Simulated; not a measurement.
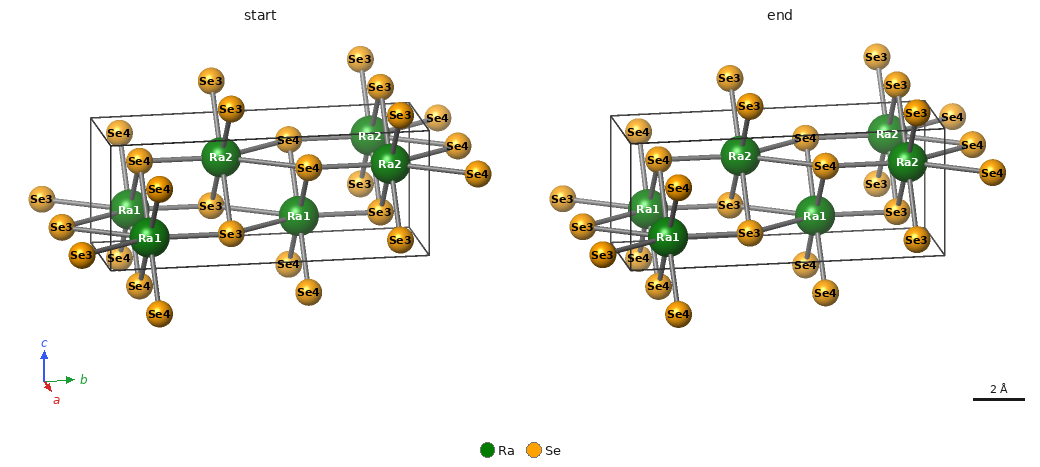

The structure of crystalline RaSe (built on the CrB type) (coarse preliminary run) before (left) and after (right) a relaxation, at one scale.

The picture is a ball-and-stick view of the conventional cell (2 times the calculation's cell), seen slightly off an axis. Lengths and directions refer to the drawn axes.

Case: volume 35.698 Å^3/atom.

Computed with DFT PBEsol, scalar-relativistic, plane waves, PAW.

Input file:
```yaml
crystal:
  lattice:
    - [2.1789207449, -6.4113724918, 0.0]
    - [2.1789207449, 6.4113724918, 0.0]
    - [0.0, 0.0, 5.1107098798]
  atoms:
    - { symbol: Ra, position: [0.8781265985, 0.1218734015, 0.25] }
    - { symbol: Ra, position: [0.1218734015, 0.8781265985, 0.75] }
    - { symbol: Se, position: [0.6216573871, 0.3783426129, 0.25] }
    - { symbol: Se, position: [0.3783426129, 0.6216573871, 0.75] }
basis:
  ecutwfc: 600
  ecutrho_ratio: 5
kpoints:
  mp_grid: { grid: [4, 4, 4] }
hamiltonian:
  xc: pbesol
scf:
  occupations: { method: gaussian, width: 0.05 }
output:
  forces: true
  stress: true
  eigenvalues: true
relax:
  f_tol: 0.04
  max_steps: 40
  cell: { stress_tol: 0.4, fix: [volume] }
```

Command:
```bash
dft run input.yaml --threads 4 --pin off --max-ram 4096MiB --backend cpu --events-out ev --progress --plain --runs-dir out
```

Summarise the run.

The energy falls by 2.8 meV per atom in 2 accepted moves (3 points after the start). The largest force component goes from 0.1 to 0.028 eV/Å. Pressure: −0.08 GPa at the start and −0.51 GPa at the end. At 1 point the geometry stayed and the basis and grid were re-selected for the new cell (energy shift of less than 0.05 meV per atom at most each time). The largest moves relative to the cell, 0.038 Å, are those of Ra1 and Ra2. Ra2 goes along +b. Largest moves by element: Ra 0.038 Å, Se 0.015 Å. The drawn cell changes at constant volume: a 4.358 → 4.346 Å (−0.3 %), b 12.823 → 12.647 Å (−1.4 %), c 5.111 → 5.196 Å (+1.7 %). Among the contacts that change: Ra1–Se3 3.808 → 3.726 Å, Ra1–Se4 3.358 → 3.387 Å, Ra1–Se3 (another image) 3.289 → 3.297 Å. The space group stays Cmcm (No. 63).

A run of the PBEsol fixed-volume relaxation behind this (4 atoms in its input) needed 15 s (wall time) on 4 threads of Intel Xeon 6975P-C (Granite Rapids), with a peak memory of 1.1 GiB. The host was shared, so the time is rough. The program was a development build.
